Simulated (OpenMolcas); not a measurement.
# C5H6 (Cyclopropylacetylene): RGE2/ANO-S-VDZP

What is the vertical electron affinity of C5H6 (Cyclopropylacetylene) at RGE2/ANO-S-VDZP? 

The results are computed with OpenMolcas 26.06.

**1. Starting point**

The species is C5H6 (11 atoms), meant as a singlet with charge 0. As SMILES, `C#CC1CC1`. The coordinates come from a GFN2-xTB relaxation.

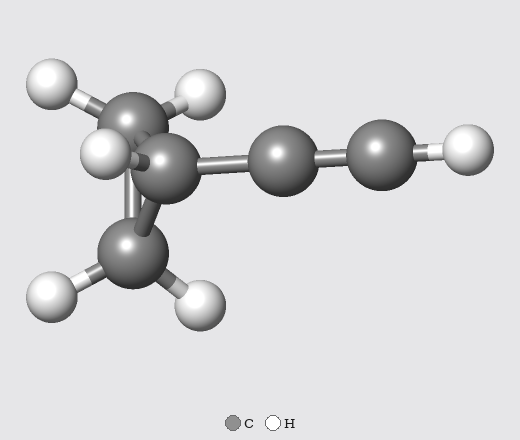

Viewed from a chosen angle; carbon grey, hydrogen white.

**2. A single-point energy at RGE2/ANO-S-VDZP**

Contents of struct.xyz:

```xyz
11

C     -0.876620     2.323460     0.191590
C     -0.252010     1.304720     0.275870
C      0.491980     0.089500     0.370560
C     -0.243570    -1.225240     0.354640
C      0.572210    -0.818370    -0.829130
H     -1.423990     3.214670     0.119190
H      1.370550     0.164420     1.001710
H      0.122740    -2.016780     0.990860
H     -1.319000    -1.196270     0.265030
H      1.506050    -1.326860    -1.016040
H      0.051650    -0.513250    -1.724270
```

Contents of job.inp:

```
* C5H6 Kohn-Sham DFT
&GATEWAY
COORD
struct.xyz
BASIS
ANO-S-VDZP
GROUP
NoSym
&SEWARD
GRIDINPUT
Grid=Fine
End of Grid
&SCF
KSDFT
RGE2
PRORBITALS
1 1
```

Command:

```sh
$ export MOLCAS_MEM=1860
$ pymolcas job.inp > job.log
```

The program printed:

```text
--- Start Module: gateway ---
[...]
--- Stop Module: gateway /rc=_RC_ALL_IS_WELL_ ---
--- Start Module: seward ---
[...]
      Basis functions          100
--- Stop Module: seward /rc=_RC_ALL_IS_WELL_ ---
[...]
--- Start Module: scf ---
[...]
       Convergence after  16 Iterations
[...]
::    Total KS-DFT energy                            -193.1530508743
[...]
      Total spin, S                                     0.0000000000
[...]
      Total electronic charge=   36.000000
      Total            charge=   -0.000000
[...]
      Dipole Moment (debye):
      Origin of the operator (angstrom)=   -0.0513    0.2786    0.0605
                   X=  3.8161E-01               Y= -1.0473E+00               Z= -9.7621E-02           Total=  1.1190E+00
      Quadrupole Moment (debye*angstrom):
[...]
--- Stop Module: scf /rc=_RC_ALL_IS_WELL_ ---
[...]
```

Wall time 23 s (1 thread of Intel Xeon 6975P-C (Granite Rapids), shared host); peak memory 0.56 GiB.

**3. The doublet anion**

struct.xyz is that of step 2.

Contents of job.inp:

```
* C5H6 Kohn-Sham DFT
>>> EXPORT MOLCAS_PRINT=2
&GATEWAY
Coord = struct.xyz
Basis = ANO-S-VDZP
Group = NoSym
&SEWARD
GridInput
Grid=Fine
End of Grid
&SCF
UHF
Charge = -1
Spin = 2
KSDFT = RGE2
PrOrbitals = 1 1
```

Command:

```sh
$ export MOLCAS_MEM=1860
$ pymolcas job.inp > job.log
```

The program printed:

```text
--- Start Module: gateway ---
[...]
--- Stop Module: gateway /rc=_RC_ALL_IS_WELL_ ---
--- Start Module: seward ---
[...]
      Basis functions          100
--- Stop Module: seward /rc=_RC_ALL_IS_WELL_ ---
[...]
--- Start Module: scf ---
[...]
       Convergence after  23 Iterations
[...]
::    Total KS-DFT energy                            -193.0739789814
[...]
      Total spin, S                                     0.5002971172
[...]
      Total electronic charge=   37.000000
      Total            charge=   -1.000000
[...]
      Dipole Moment (debye):
      Origin of the operator (angstrom)=   -0.0513    0.2786    0.0605
                   X= -1.5670E+00               Y=  1.5383E+00               Z= -5.5344E-01           Total=  2.2645E+00
      Center of Charge (angstrom)
[...]
--- Stop Module: scf /rc=_RC_ALL_IS_WELL_ ---
[...]
```

It took 38 s on 1 thread of Intel Xeon 6975P-C (Granite Rapids), shared host; peak memory 0.56 GiB.

**4. What came out**

At RGE2/ANO-S-VDZP:

| quantity | value |
| --- | --- |
| singlet C5H6: total energy | -193.15305 Eh |
| singlet C5H6: dipole moment | 1.12 D |
| singlet C5H6: HOMO energy | -6.00 eV |
| singlet C5H6: LUMO energy | 0.01 eV |
| singlet C5H6: HOMO–LUMO gap | 6.01 eV |
| doublet anion: total energy | -193.07398 Eh |
| doublet anion: HOMO energy (highest over α and β) | 4.13 eV |
| doublet anion: LUMO energy (lowest over α and β) | 4.58 eV |
| doublet anion: ⟨S²⟩ | 0.751 |
| vertical electron affinity (to the doublet anion) | -2.152 eV |

The anion lies 2.15 eV (208 kJ/mol) above the neutral: the electron isn't bound at this level, and such a value depends on the basis. Without diffuse functions anions come out too high. Mulliken charges (singlet C5H6) run from -0.31 on C4 to +0.22 on H6. Mulliken charges (doublet anion) run from -0.47 on C1 to +0.17 on H6; they depend strongly on the basis. The HOMO (doublet anion) lies at positive energy, 4.13 eV, as semi-local functionals often give for anions; only total energies tell whether the electron is bound.
